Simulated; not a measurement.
## Molecular dynamics, with input and output: Si$_{5}$H$_{12}$O$_{3}$ (part 1 of 4)

System: Si$_{5}$H$_{12}$O$_{3}$.
Method: RKS BLYP-D4/STO-3G.

It belongs to a series of runs on one base structure; here: dynamics from the start. Figures and captions count atoms from 1; the log counts them from 0 in places.

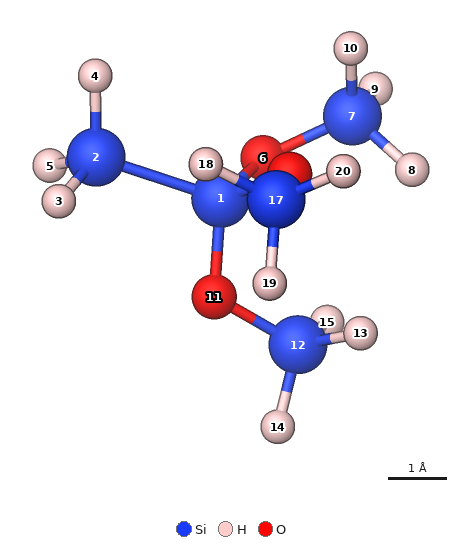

*The structure as given in the input (ball-and-stick view, seen at an oblique angle; atoms are numbered from 1 in the order of the input).*

Bond lengths as drawn: H–Si 1.45 to 1.46 Å, O–Si 1.71 to 1.72 Å and Si–Si 2.29 Å.

### Input file
```yaml
crystal:
  periodic: [false, false, false]
  atoms:
    - { symbol: Si, position_ang: [-0.097494, -0.12666, 0.608354] }
    - { symbol: Si, position_ang: [0.250285, 0.179399, 2.849759] }
    - { symbol: H, position_ang: [-0.996949, 0.100556, 3.595674] }
    - { symbol: H, position_ang: [1.144254, -0.844778, 3.368539] }
    - { symbol: H, position_ang: [0.852195, 1.477937, 3.111387] }
    - { symbol: O, position_ang: [1.290078, 0.177967, -0.342914] }
    - { symbol: Si, position_ang: [1.710113, -1.08154, -1.443096] }
    - { symbol: H, position_ang: [0.694692, -1.370401, -2.454066] }
    - { symbol: H, position_ang: [2.875752, -0.547934, -2.136158] }
    - { symbol: H, position_ang: [2.114494, -2.330888, -0.80184] }
    - { symbol: O, position_ang: [-1.35594, 0.959804, 0.199151] }
    - { symbol: Si, position_ang: [-1.746786, 1.093329, -1.472216] }
    - { symbol: H, position_ang: [-2.159819, -0.183224, -2.056037] }
    - { symbol: H, position_ang: [-2.863517, 2.024578, -1.544726] }
    - { symbol: H, position_ang: [-0.644683, 1.615759, -2.279278] }
    - { symbol: O, position_ang: [-0.458637, -1.70998, 0.053106] }
    - { symbol: Si, position_ang: [-1.790243, -2.560191, 0.717191] }
    - { symbol: H, position_ang: [-1.637932, -2.75509, 2.159387] }
    - { symbol: H, position_ang: [-3.059399, -1.86766, 0.4956] }
    - { symbol: H, position_ang: [-1.828061, -3.855682, 0.055382] }
basis:
  gaussian: { orbitals: STO-3G }
hamiltonian:
  xc: blyp
  dispersion: d4
md:
  timestep: 0.5
  n_steps: 75
  ensemble: nve
  temperature: 300.0
  initial_velocities: maxwell_boltzmann
  seed: 698455
```

Run on 1 thread of AMD EPYC (Zen 3), 189 GiB of memory available, shared host.

Launch command:
```bash
dft run input.yaml --threads 1 --pin off --max-ram 2048MiB --backend cpu --events-out ev --progress --plain --runs-dir out
```

### What the program printed
```
Engine: dft, x86_64-unknown-linux-gnu
Functional definition: BLYP
  parameter beta = 0.0042
  parameter a = 0.04918
  parameter b = 0.132
  parameter c = 0.2533
  parameter d = 0.349
  exchange = b88_x(beta = beta)
  correlation = lyp_c(a = a, b = b, c = c, d = d)
975 factors; integrals over basis functions are off by at most 1.2e-5 eV
mean field evaluation 1: about -45169.7174 eV, gradient 5.3e1 eV
mean field evaluation 2: about -45152.0201 eV, gradient 9.5e1 eV
mean field evaluation 4: about -45179.0379 eV, gradient 5.8e0 eV
mean field evaluation 8: about -45179.0418 eV, gradient 2.8e-1 eV
mean field evaluation 16: about -45179.0421 eV, gradient 5.7e-5 eV
mean field -45179.04213776 eV, -1660.2991751081 hartree, gradient 5.7e-5 eV, S^2 0.000000; 0 other end points of the search recorded, 0 dependent functions left out
the calculation of the forces begins
reference -45179.04251248 eV, -1660.2991888787 hartree; 53, 53 occupied and 19, 19 virtual orbitals, 975 factors
md step     0: t =     0.00 fs  T =   300.0 K  F+E_penalty+E_count = -45180.49453919 eV  E_kin = 0.698004 eV  conserved = -45179.79653519 eV  (25 SCF iters)
these checks for a lower state are left out or cut short: starts, cluster_reference, orbital_swaps, neighbouring_geometries, increment
975 factors; integrals over basis functions are off by at most 1.2e-5 eV
mean field -45179.02761894 eV, -1660.2986415513 hartree, gradient 1.1e-5 eV, S^2 0.000000; 0 other end points of the search recorded, 0 dependent functions left out
the calculation of the forces begins
reference -45179.02799333 eV, -1660.2986553098 hartree; 53, 53 occupied and 19, 19 virtual orbitals, 975 factors
md step     1: t =     0.50 fs  T =   294.1 K  F+E_penalty+E_count = -45180.48080327 eV  E_kin = 0.684372 eV  conserved = -45179.79643139 eV  (28 SCF iters, 3 dispersion substeps)
[... from here on the SCF iterations and repeated set-up lines of each step are left out, up to the last step ...]
md step     2: t =     1.00 fs  T =   277.3 K  F+E_penalty+E_count = -45180.44103154 eV  E_kin = 0.645102 eV  conserved = -45179.79592925 eV  (28 SCF iters, 3 dispersion substeps)
md step     3: t =     1.50 fs  T =   252.9 K  F+E_penalty+E_count = -45180.38345762 eV  E_kin = 0.588343 eV  conserved = -45179.79511455 eV  (28 SCF iters, 3 dispersion substeps)
md step     4: t =     2.00 fs  T =   226.5 K  F+E_penalty+E_count = -45180.32108536 eV  E_kin = 0.526898 eV  conserved = -45179.79418724 eV  (28 SCF iters, 3 dispersion substeps)
md step     5: t =     2.50 fs  T =   204.2 K  F+E_penalty+E_count = -45180.26851804 eV  E_kin = 0.475100 eV  conserved = -45179.79341838 eV  (23 SCF iters, 3 dispersion substeps)
md step     6: t =     3.00 fs  T =   191.1 K  F+E_penalty+E_count = -45180.23777500 eV  E_kin = 0.444721 eV  conserved = -45179.79305388 eV  (22 SCF iters, 3 dispersion substeps)
md step     7: t =     3.50 fs  T =   189.7 K  F+E_penalty+E_count = -45180.23455822 eV  E_kin = 0.441353 eV  conserved = -45179.79320534 eV  (21 SCF iters, 3 dispersion substeps)
md step     8: t =     4.00 fs  T =   198.9 K  F+E_penalty+E_count = -45180.25654380 eV  E_kin = 0.462741 eV  conserved = -45179.79380245 eV  (22 SCF iters, 3 dispersion substeps)
md step     9: t =     4.50 fs  T =   214.8 K  F+E_penalty+E_count = -45180.29442856 eV  E_kin = 0.499796 eV  conserved = -45179.79463266 eV  (22 SCF iters, 3 dispersion substeps)
md step    10: t =     5.00 fs  T =   232.0 K  F+E_penalty+E_count = -45180.33516325 eV  E_kin = 0.539728 eV  conserved = -45179.79543563 eV  (27 SCF iters, 3 dispersion substeps)
md step    11: t =     5.50 fs  T =   244.9 K  F+E_penalty+E_count = -45180.36592715 eV  E_kin = 0.569919 eV  conserved = -45179.79600771 eV  (27 SCF iters, 3 dispersion substeps)
md step    12: t =     6.00 fs  T =   249.8 K  F+E_penalty+E_count = -45180.37736127 eV  E_kin = 0.581117 eV  conserved = -45179.79624457 eV  (28 SCF iters, 3 dispersion substeps)
md step    13: t =     6.50 fs  T =   244.6 K  F+E_penalty+E_count = -45180.36530423 eV  E_kin = 0.569165 eV  conserved = -45179.79613972 eV  (28 SCF iters, 3 dispersion substeps)
md step    14: t =     7.00 fs  T =   230.0 K  F+E_penalty+E_count = -45180.33100686 eV  E_kin = 0.535252 eV  conserved = -45179.79575455 eV  (28 SCF iters, 3 dispersion substeps)
md step    15: t =     7.50 fs  T =   208.5 K  F+E_penalty+E_count = -45180.28024566 eV  E_kin = 0.485060 eV  conserved = -45179.79518560 eV  (28 SCF iters, 3 dispersion substeps)
md step    16: t =     8.00 fs  T =   183.6 K  F+E_penalty+E_count = -45180.22182437 eV  E_kin = 0.427282 eV  conserved = -45179.79454277 eV  (28 SCF iters, 3 dispersion substeps)
md step    17: t =     8.50 fs  T =   159.8 K  F+E_penalty+E_count = -45180.16582195 eV  E_kin = 0.371887 eV  conserved = -45179.79393496 eV  (22 SCF iters, 3 dispersion substeps)
md step    18: t =     9.00 fs  T =   141.1 K  F+E_penalty+E_count = -45180.12181575 eV  E_kin = 0.328352 eV  conserved = -45179.79346421 eV  (22 SCF iters, 3 dispersion substeps)
md step    19: t =     9.50 fs  T =   130.7 K  F+E_penalty+E_count = -45180.09723642 eV  E_kin = 0.304023 eV  conserved = -45179.79321305 eV  (27 SCF iters, 3 dispersion substeps)
md step    20: t =    10.00 fs  T =   130.1 K  F+E_penalty+E_count = -45180.09604747 eV  E_kin = 0.302817 eV  conserved = -45179.79323026 eV  (21 SCF iters, 3 dispersion substeps)
md step    21: t =    10.50 fs  T =   139.4 K  F+E_penalty+E_count = -45180.11796570 eV  E_kin = 0.324445 eV  conserved = -45179.79352102 eV  (21 SCF iters, 3 dispersion substeps)
md step    22: t =    11.00 fs  T =   156.6 K  F+E_penalty+E_count = -45180.15839633 eV  E_kin = 0.364357 eV  conserved = -45179.79403976 eV  (22 SCF iters, 3 dispersion substeps)
md step    23: t =    11.50 fs  T =   178.1 K  F+E_penalty+E_count = -45180.20915845 eV  E_kin = 0.414459 eV  conserved = -45179.79469980 eV  (22 SCF iters, 3 dispersion substeps)
md step    24: t =    12.00 fs  T =   199.6 K  F+E_penalty+E_count = -45180.25989566 eV  E_kin = 0.464513 eV  conserved = -45179.79538234 eV  (28 SCF iters, 3 dispersion substeps)
md step    25: t =    12.50 fs  T =   216.6 K  F+E_penalty+E_count = -45180.29997390 eV  E_kin = 0.504017 eV  conserved = -45179.79595725 eV  (28 SCF iters, 3 dispersion substeps)
md step    26: t =    13.00 fs  T =   225.3 K  F+E_penalty+E_count = -45180.32057329 eV  E_kin = 0.524275 eV  conserved = -45179.79629806 eV  (29 SCF iters, 3 dispersion substeps)
md step    27: t =    13.50 fs  T =   223.7 K  F+E_penalty+E_count = -45180.31667627 eV  E_kin = 0.520370 eV  conserved = -45179.79630669 eV  (29 SCF iters, 3 dispersion substeps)
md step    28: t =    14.00 fs  T =   211.7 K  F+E_penalty+E_count = -45180.28857376 eV  E_kin = 0.492633 eV  conserved = -45179.79594112 eV  (29 SCF iters, 3 dispersion substeps)
md step    29: t =    14.50 fs  T =   192.2 K  F+E_penalty+E_count = -45180.24243871 eV  E_kin = 0.447191 eV  conserved = -45179.79524791 eV  (29 SCF iters, 3 dispersion substeps)
md step    30: t =    15.00 fs  T =   169.8 K  F+E_penalty+E_count = -45180.18949363 eV  E_kin = 0.395114 eV  conserved = -45179.79437913 eV  (29 SCF iters, 3 dispersion substeps)
md step    31: t =    15.50 fs  T =   150.4 K  F+E_penalty+E_count = -45180.14354379 eV  E_kin = 0.349969 eV  conserved = -45179.79357466 eV  (22 SCF iters, 3 dispersion substeps)
md step    32: t =    16.00 fs  T =   139.3 K  F+E_penalty+E_count = -45180.11722472 eV  E_kin = 0.324134 eV  conserved = -45179.79309050 eV  (23 SCF iters, 3 dispersion substeps)
md step    33: t =    16.50 fs  T =   139.7 K  F+E_penalty+E_count = -45180.11808363 eV  E_kin = 0.324988 eV  conserved = -45179.79309529 eV  (22 SCF iters, 3 dispersion substeps)
md step    34: t =    17.00 fs  T =   151.5 K  F+E_penalty+E_count = -45180.14604287 eV  E_kin = 0.352456 eV  conserved = -45179.79358725 eV  (22 SCF iters, 3 dispersion substeps)
md step    35: t =    17.50 fs  T =   171.5 K  F+E_penalty+E_count = -45180.19341695 eV  E_kin = 0.399019 eV  conserved = -45179.79439795 eV  (23 SCF iters, 3 dispersion substeps)
md step    36: t =    18.00 fs  T =   194.4 K  F+E_penalty+E_count = -45180.24747430 eV  E_kin = 0.452206 eV  conserved = -45179.79526807 eV  (23 SCF iters, 3 dispersion substeps)
md step    37: t =    18.50 fs  T =   214.2 K  F+E_penalty+E_count = -45180.29439382 eV  E_kin = 0.498436 eV  conserved = -45179.79595792 eV  (29 SCF iters, 3 dispersion substeps)
md step    38: t =    19.00 fs  T =   226.4 K  F+E_penalty+E_count = -45180.32301172 eV  E_kin = 0.526693 eV  conserved = -45179.79631866 eV  (29 SCF iters, 3 dispersion substeps)
md step    39: t =    19.50 fs  T =   228.2 K  F+E_penalty+E_count = -45180.32722558 eV  E_kin = 0.530914 eV  conserved = -45179.79631127 eV  (29 SCF iters, 3 dispersion substeps)
md step    40: t =    20.00 fs  T =   219.5 K  F+E_penalty+E_count = -45180.30672214 eV  E_kin = 0.510740 eV  conserved = -45179.79598230 eV  (29 SCF iters, 3 dispersion substeps)
md step    41: t =    20.50 fs  T =   202.4 K  F+E_penalty+E_count = -45180.26633291 eV  E_kin = 0.470903 eV  conserved = -45179.79542974 eV  (27 SCF iters, 3 dispersion substeps)
md step    42: t =    21.00 fs  T =   180.4 K  F+E_penalty+E_count = -45180.21453761 eV  E_kin = 0.419764 eV  conserved = -45179.79477343 eV  (29 SCF iters, 3 dispersion substeps)
md step    43: t =    21.50 fs  T =   157.9 K  F+E_penalty+E_count = -45180.16157829 eV  E_kin = 0.367445 eV  conserved = -45179.79413353 eV  (22 SCF iters, 3 dispersion substeps)
md step    44: t =    22.00 fs  T =   139.2 K  F+E_penalty+E_count = -45180.11751209 eV  E_kin = 0.323892 eV  conserved = -45179.79362057 eV  (22 SCF iters, 3 dispersion substeps)
md step    45: t =    22.50 fs  T =   127.7 K  F+E_penalty+E_count = -45180.09042693 eV  E_kin = 0.297105 eV  conserved = -45179.79332220 eV  (22 SCF iters, 3 dispersion substeps)
md step    46: t =    23.00 fs  T =   125.4 K  F+E_penalty+E_count = -45180.08504110 eV  E_kin = 0.291753 eV  conserved = -45179.79328817 eV  (22 SCF iters, 3 dispersion substeps)
md step    47: t =    23.50 fs  T =   132.5 K  F+E_penalty+E_count = -45180.10190112 eV  E_kin = 0.308379 eV  conserved = -45179.79352252 eV  (22 SCF iters, 3 dispersion substeps)
md step    48: t =    24.00 fs  T =   147.6 K  F+E_penalty+E_count = -45180.13731640 eV  E_kin = 0.343335 eV  conserved = -45179.79398183 eV  (22 SCF iters, 3 dispersion substeps)
md step    49: t =    24.50 fs  T =   167.4 K  F+E_penalty+E_count = -45180.18404806 eV  E_kin = 0.389463 eV  conserved = -45179.79458492 eV  (23 SCF iters, 3 dispersion substeps)
md step    50: t =    25.00 fs  T =   188.0 K  F+E_penalty+E_count = -45180.23261524 eV  E_kin = 0.437390 eV  conserved = -45179.79522479 eV  (28 SCF iters, 3 dispersion substeps)
md step    51: t =    25.50 fs  T =   205.1 K  F+E_penalty+E_count = -45180.27300419 eV  E_kin = 0.477217 eV  conserved = -45179.79578693 eV  (28 SCF iters, 3 dispersion substeps)
md step    52: t =    26.00 fs  T =   215.1 K  F+E_penalty+E_count = -45180.29652407 eV  E_kin = 0.500363 eV  conserved = -45179.79616111 eV  (28 SCF iters, 3 dispersion substeps)
md step    53: t =    26.50 fs  T =   215.5 K  F+E_penalty+E_count = -45180.29757710 eV  E_kin = 0.501324 eV  conserved = -45179.79625331 eV  (28 SCF iters, 3 dispersion substeps)
md step    54: t =    27.00 fs  T =   205.9 K  F+E_penalty+E_count = -45180.27509864 eV  E_kin = 0.479086 eV  conserved = -45179.79601232 eV  (29 SCF iters, 3 dispersion substeps)
md step    55: t =    27.50 fs  T =   188.2 K  F+E_penalty+E_count = -45180.23331664 eV  E_kin = 0.437866 eV  conserved = -45179.79545079 eV  (29 SCF iters, 3 dispersion substeps)
md step    56: t =    28.00 fs  T =   166.2 K  F+E_penalty+E_count = -45180.18144739 eV  E_kin = 0.386776 eV  conserved = -45179.79467130 eV  (29 SCF iters, 3 dispersion substeps)
md step    57: t =    28.50 fs  T =   145.3 K  F+E_penalty+E_count = -45180.13198845 eV  E_kin = 0.338122 eV  conserved = -45179.79386623 eV  (22 SCF iters, 3 dispersion substeps)
md step    58: t =    29.00 fs  T =   130.8 K  F+E_penalty+E_count = -45180.09765815 eV  E_kin = 0.304380 eV  conserved = -45179.79327810 eV  (21 SCF iters, 3 dispersion substeps)
md step    59: t =    29.50 fs  T =   126.6 K  F+E_penalty+E_count = -45180.08766721 eV  E_kin = 0.294559 eV  conserved = -45179.79310804 eV  (22 SCF iters, 3 dispersion substeps)
md step    60: t =    30.00 fs  T =   133.8 K  F+E_penalty+E_count = -45180.10465535 eV  E_kin = 0.311230 eV  conserved = -45179.79342548 eV  (22 SCF iters, 3 dispersion substeps)
md step    61: t =    30.50 fs  T =   150.2 K  F+E_penalty+E_count = -45180.14365055 eV  E_kin = 0.349522 eV  conserved = -45179.79412887 eV  (22 SCF iters, 3 dispersion substeps)
md step    62: t =    31.00 fs  T =   171.3 K  F+E_penalty+E_count = -45180.19362390 eV  E_kin = 0.398636 eV  conserved = -45179.79498791 eV  (22 SCF iters, 3 dispersion substeps)
md step    63: t =    31.50 fs  T =   191.4 K  F+E_penalty+E_count = -45180.24099299 eV  E_kin = 0.445246 eV  conserved = -45179.79574651 eV  (27 SCF iters, 3 dispersion substeps)
md step    64: t =    32.00 fs  T =   205.2 K  F+E_penalty+E_count = -45180.27358248 eV  E_kin = 0.477367 eV  conserved = -45179.79621524 eV  (28 SCF iters, 3 dispersion substeps)
md step    65: t =    32.50 fs  T =   209.4 K  F+E_penalty+E_count = -45180.28362842 eV  E_kin = 0.487314 eV  conserved = -45179.79631451 eV  (28 SCF iters, 3 dispersion substeps)
md step    66: t =    33.00 fs  T =   203.3 K  F+E_penalty+E_count = -45180.26912465 eV  E_kin = 0.473059 eV  conserved = -45179.79606614 eV  (28 SCF iters, 3 dispersion substeps)
md step    67: t =    33.50 fs  T =   188.3 K  F+E_penalty+E_count = -45180.23357938 eV  E_kin = 0.438019 eV  conserved = -45179.79556065 eV  (28 SCF iters, 3 dispersion substeps)
md step    68: t =    34.00 fs  T =   167.5 K  F+E_penalty+E_count = -45180.18466063 eV  E_kin = 0.389741 eV  conserved = -45179.79492012 eV  (27 SCF iters, 3 dispersion substeps)
md step    69: t =    34.50 fs  T =   145.3 K  F+E_penalty+E_count = -45180.13227822 eV  E_kin = 0.338003 eV  conserved = -45179.79427523 eV  (22 SCF iters, 3 dispersion substeps)
md step    70: t =    35.00 fs  T =   125.8 K  F+E_penalty+E_count = -45180.08651646 eV  E_kin = 0.292774 eV  conserved = -45179.79374201 eV  (22 SCF iters, 3 dispersion substeps)
md step    71: t =    35.50 fs  T =   112.8 K  F+E_penalty+E_count = -45180.05575200 eV  E_kin = 0.262340 eV  conserved = -45179.79341203 eV  (22 SCF iters, 3 dispersion substeps)
md step    72: t =    36.00 fs  T =   108.2 K  F+E_penalty+E_count = -45180.04519534 eV  E_kin = 0.251860 eV  conserved = -45179.79333492 eV  (22 SCF iters, 3 dispersion substeps)
md step    73: t =    36.50 fs  T =   112.9 K  F+E_penalty+E_count = -45180.05607995 eV  E_kin = 0.262567 eV  conserved = -45179.79351318 eV  (22 SCF iters, 3 dispersion substeps)
md step    74: t =    37.00 fs  T =   125.4 K  F+E_penalty+E_count = -45180.08560187 eV  E_kin = 0.291694 eV  conserved = -45179.79390746 eV  (22 SCF iters, 3 dispersion substeps)
these checks for a lower state are left out or cut short: starts, cluster_reference, orbital_swaps, neighbouring_geometries, increment
975 factors; integrals over basis functions are off by at most 1.6e-5 eV
mean field -45178.69047622 eV, -1660.2862517849 hartree, gradient 2.4e-5 eV, S^2 0.000000; 0 other end points of the search recorded, 0 dependent functions left out
the calculation of the forces begins
reference -45178.69085542 eV, -1660.2862657203 hartree; 53, 53 occupied and 19, 19 virtual orbitals, 975 factors
975 factors; integrals over basis functions are off by at most 1.6e-5 eV
mean field evaluation 576: about -45178.6905 eV, gradient 9.2e-5 eV
mean field -45178.69047622 eV, -1660.2862517849 hartree, gradient 2.4e-5 eV, S^2 0.000000; 1 other end points of the search recorded, 0 dependent functions left out
the calculation of the forces begins
reference -45178.69085542 eV, -1660.2862657203 hartree; 53, 53 occupied and 19, 19 virtual orbitals, 975 factors
md step    75: t =    37.50 fs  T =   143.2 K  F+E_penalty+E_count = -45180.12756265 eV  E_kin = 0.333123 eV  conserved = -45179.79443945 eV  (27 SCF iters, 3 dispersion substeps)
```

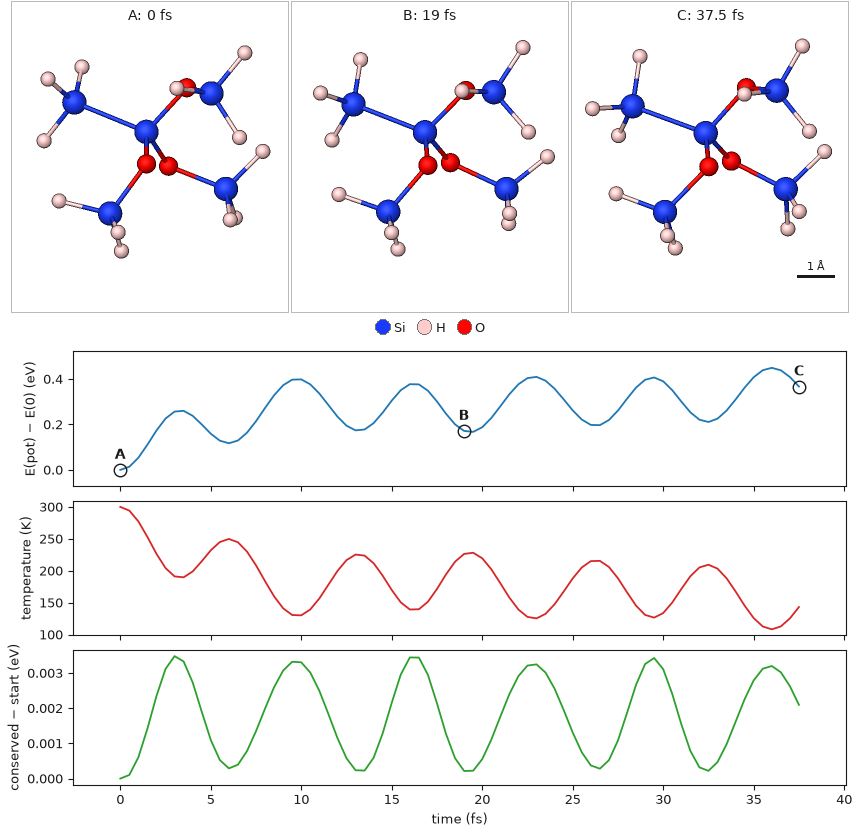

*Frames of the molecular dynamics (ball-and-stick, seen at a tilt) above the curves, on which the letters mark them.*

The trajectory kept here has 76 frames over 37.5 fs. The temperature starts at 300 K, ranges from 108 to 300 K and averages 167 K over the second half. The potential energy ends 0.367 eV above its first value. The conserved quantity stays within 0.0035 eV. After an unweighted best fit of the last frame on the first, the root-mean-square displacement is 0.38 Å, and H4 has moved furthest (0.91 Å).

```
Total energy: -45180.12794185 eV, -1660.3390776724 hartree
Atom 0 at    -0.110269    -0.207469     0.600906 Å, force     1.005362     0.081752    -0.568687 eV/Å
Atom 1 at     0.142166     0.144929     2.882213 Å, force     0.151848     0.351982    -0.496853 eV/Å
Atom 2 at    -1.026051     0.828236     3.411637 Å, force    -0.032002     0.087765    -0.043892 eV/Å
Atom 3 at     0.281558    -1.061804     3.671032 Å, force     0.213414    -0.168128    -0.015804 eV/Å
Atom 4 at     1.310607     1.016981     3.059174 Å, force    -0.225895    -0.259229     0.121223 eV/Å
Atom 5 at     1.304026     0.135950    -0.346984 Å, force    -0.256612     0.008759     0.526705 eV/Å
Atom 6 at     1.782503    -0.980262    -1.559255 Å, force    -0.547193    -1.103977     1.079874 eV/Å
Atom 7 at     0.821065    -1.077106    -2.637244 Å, force    -0.142751     0.051823    -0.357938 eV/Å
Atom 8 at     3.038218    -0.497095    -2.038159 Å, force     0.564049     0.320865    -0.344692 eV/Å
Atom 9 at     1.998573    -2.366487    -1.049295 Å, force    -0.012447     0.611039    -0.232339 eV/Å
Atom 10 at    -1.213512     1.011707     0.148035 Å, force    -0.426973    -0.429662     0.362518 eV/Å
Atom 11 at    -1.751396     1.078537    -1.469514 Å, force     0.351613     1.301990    -1.494650 eV/Å
Atom 12 at    -1.882127    -0.158995    -2.284887 Å, force     0.231040     0.278510     0.539221 eV/Å
```

Cost: the BLYP-D4/STO-3G dynamics run behind this (20 atoms in its input) took 24 min of wall time on one thread of AMD EPYC (Zen 3). The machine was shared, so the time is rough. The program was a development build.
